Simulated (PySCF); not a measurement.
**C4H4BFSi: one change and its effect**

System: C4H4BFSi, SMILES FBC#CC#C[SiH3].
Method of the first run: GIAO PBE0/STO-3G NMR shielding, non-relativistic, gas phase (PySCF 2.14.0).

The geometry comes from this level: PBE0-D3(BJ)/def2-SVP. Text and figures count atoms from 1; the logs count them from 0 in places.

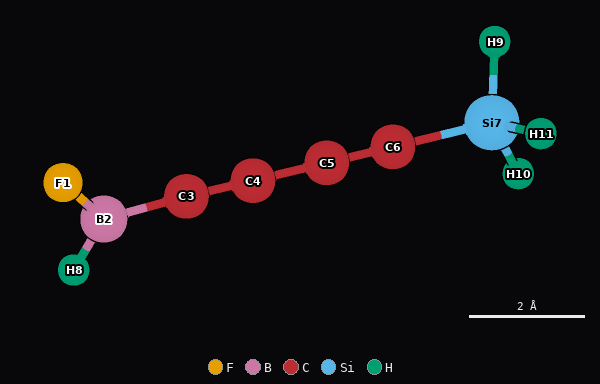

Fig. 1: The structure as given in the input (ball-and-stick view, seen at a tilt; atoms are numbered from 1 in the order of the input).

### Input file, the first run
```
{"job": {"kind": "nmr", "xc": "PBE0", "basis": "STO-3G", "pop": true}, "charge": 0, "multiplicity": 1}
F      4.428380     0.175129     1.619617
B      3.819770     0.360123     0.462526
C      2.309572     0.192418     0.354211
C      1.100760     0.057246     0.187342
C     -0.241501    -0.100592     0.000802
C     -1.446320    -0.247606    -0.175565
Si    -3.248712    -0.474319    -0.441270
H      4.491558     0.657720    -0.495427
H     -3.617300    -1.868438    -0.063549
H     -3.567677    -0.235519    -1.877656
H     -3.988280     0.498063     0.412733
```

The first line tells a small driver script what to run in PySCF; the rest is the geometry in Å.

Launched with:
```bash
OMP_NUM_THREADS=1 python <driver script> task.json out
```

Hardware: 1 CPU thread, shared host.

### Output (the first run)
```
coarse grid: 10624 points
cycle   1  E = -561.5231996729  dE =  7.115e-01  |g| = 3.994e-01  |ddm| = 4.709e+00
cycle   2  E = -561.4502344649  dE =  7.297e-02  |g| = 6.856e-01  |ddm| = 1.311e+00
cycle   3  E = -561.5852615167  dE = -1.350e-01  |g| = 7.040e-02  |ddm| = 7.720e-01
cycle   4  E = -561.5860046353  dE = -7.431e-04  |g| = 6.262e-02  |ddm| = 1.452e-01
cycle   5  E = -561.5870272211  dE = -1.023e-03  |g| = 1.283e-02  |ddm| = 6.879e-02
cycle   6  E = -561.5870776246  dE = -5.040e-05  |g| = 3.785e-03  |ddm| = 1.947e-02
cycle   7  E = -561.5870818410  dE = -4.216e-06  |g| = 7.873e-04  |ddm| = 4.777e-03
final grid: 101064 points
cycle   8  E = -561.5502750456  dE = -4.404e-06  |g| = 2.079e-03  |ddm| = 9.959e-03
cycle   9  E = -561.5502715136  dE =  3.532e-06  |g| = 3.975e-03  |ddm| = 7.402e-03
cycle  10  E = -561.5502764626  dE = -4.949e-06  |g| = 8.126e-04  |ddm| = 5.104e-03
cycle  11  E = -561.5502766563  dE = -1.937e-07  |g| = 1.649e-04  |ddm| = 1.031e-03
cycle  12  E = -561.5502766642  dE = -7.842e-09  |g| = 6.681e-05  |ddm| = 2.479e-04
cycle  13  E = -561.5502766653  dE = -1.130e-09  |g| = 2.564e-05  |ddm| = 8.891e-05
cycle  14  E = -561.5502766655  dE = -1.907e-10  |g| = 3.222e-06  |ddm| = 2.950e-05
converged SCF energy = -561.5502766655

GIAO shielding tensors (ppm)
atom      isotropic    diamagn.    paramagn.     s11        s22        s33       span
  0 F      188.137     449.998    -261.861    -59.864     -2.823    627.097    686.961
  1 B       94.669     199.679    -105.010     73.458     79.224    131.325     57.867
  2 C      166.516     266.105     -99.589    101.568    106.360    291.621    190.053
  3 C      147.146     266.586    -119.439    108.376    110.585    222.479    114.103
  4 C      157.609     267.067    -109.458     98.672     99.823    274.332    175.660
  5 C      156.878     266.623    -109.745     98.114    113.229    259.290    161.176
  6 Si     600.208     868.252    -268.045    586.194    587.740    626.688     40.494
  7 H       27.527      28.958      -1.431     25.922     27.061     29.599      3.677
  8 H       30.370      29.570       0.800     26.635     28.122     36.353      9.718
  9 H       30.354      29.727       0.627     26.593     28.142     36.327      9.734
 10 H       30.377      29.693       0.684     26.647     28.110     36.373      9.726
```

For the second run the input was changed thus:
```diff
-"basis": "STO-3G"
+"basis": "IGLO-III"
```

How does the second run compare with the first run?

The total energy of the second run is 4441.6 kcal/mol lower, which measures the change of settings and not a stability. The HOMO goes from −5.17 to −7.77 eV. The LUMO goes from 0.81 to −2.70 eV. The dipole moment goes from 1.68 to 1.93 D. Of all shieldings, the largest change is that of Si7, by −159.2 ppm. The SCF takes 15 iterations against 14. The basis functions go from 43 to 294.

### Output (the second run)
```
coarse grid: 10624 points
cycle   1  E = -568.5711147463  dE =  7.188e-01  |g| = 5.466e-01  |ddm| = 3.435e+00
cycle   2  E = -568.5290123731  dE =  4.210e-02  |g| = 7.716e-01  |ddm| = 7.335e-01
cycle   3  E = -568.6194885447  dE = -9.048e-02  |g| = 1.145e-01  |ddm| = 4.499e-01
cycle   4  E = -568.6211509290  dE = -1.662e-03  |g| = 6.725e-02  |ddm| = 8.105e-02
cycle   5  E = -568.6221893400  dE = -1.038e-03  |g| = 2.912e-02  |ddm| = 3.572e-02
cycle   6  E = -568.6223742727  dE = -1.849e-04  |g| = 2.589e-03  |ddm| = 1.885e-02
cycle   7  E = -568.6223756192  dE = -1.347e-06  |g| = 1.399e-03  |ddm| = 5.408e-03
final grid: 101064 points
cycle   8  E = -568.6284247533  dE = -7.974e-05  |g| = 5.828e-03  |ddm| = 9.502e-02
cycle   9  E = -568.6284005829  dE =  2.417e-05  |g| = 1.072e-02  |ddm| = 1.408e-02
cycle  10  E = -568.6284310481  dE = -3.047e-05  |g| = 2.547e-03  |ddm| = 8.481e-03
cycle  11  E = -568.6284328372  dE = -1.789e-06  |g| = 4.667e-04  |ddm| = 1.537e-03
cycle  12  E = -568.6284328720  dE = -3.475e-08  |g| = 2.365e-04  |ddm| = 2.973e-04
cycle  13  E = -568.6284328816  dE = -9.612e-09  |g| = 8.393e-05  |ddm| = 1.952e-04
cycle  14  E = -568.6284328830  dE = -1.456e-09  |g| = 3.263e-05  |ddm| = 4.426e-05
cycle  15  E = -568.6284328833  dE = -2.628e-10  |g| = 3.593e-06  |ddm| = 1.702e-05
converged SCF energy = -568.6284328833

GIAO shielding tensors (ppm)
atom      isotropic    diamagn.    paramagn.     s11        s22        s33       span
  0 F      185.772     463.699    -277.928    -31.514     97.610    491.219    522.733
  1 B       60.364     191.914    -131.550     21.232     66.548     93.312     72.080
  2 C       97.424     257.790    -160.365     -1.276      6.776    286.772    288.048
  3 C       79.486     264.649    -185.163      2.719     17.140    218.600    215.881
  4 C       84.967     269.709    -184.742     -6.740     -3.670    265.311    272.050
  5 C       89.964     246.603    -156.640     -4.355     17.632    256.614    260.969
  6 Si     440.976     901.641    -460.665    431.972    434.763    456.192     24.220
  7 H       26.255      27.436      -1.180     24.233     25.293     29.240      5.007
  8 H       26.920      28.682      -1.762     23.790     25.349     31.621      7.831
  9 H       26.902      28.770      -1.868     23.720     25.364     31.623      7.903
 10 H       26.930      28.754      -1.824     23.802     25.340     31.647      7.845
```

### The two runs side by side

```tsv
quantity	the first run	the second run
outcome	converged	converged
total energy (hartree)	−561.550277	−568.628433
HOMO (eV)	−5.17	−7.77
LUMO (eV)	0.81	−2.70
dipole moment (D)	1.68	1.93
shielding of B2 (ppm)	94.7	60.4
shielding of C3 (ppm)	166.5	97.4
shielding of C4 (ppm)	147.1	79.5
shielding of C5 (ppm)	157.6	85.0
shielding of C6 (ppm)	156.9	90.0
shielding of Si7 (ppm)	600.2	441.0
shielding of H10 (ppm)	30.4	26.9
SCF iterations	14	15
basis functions	43	294
wall time (shared host)	3.6 s	41 s
```

Hardware for the timed runs behind this: one thread of Arm Neoverse V1. The machines were shared with other jobs.
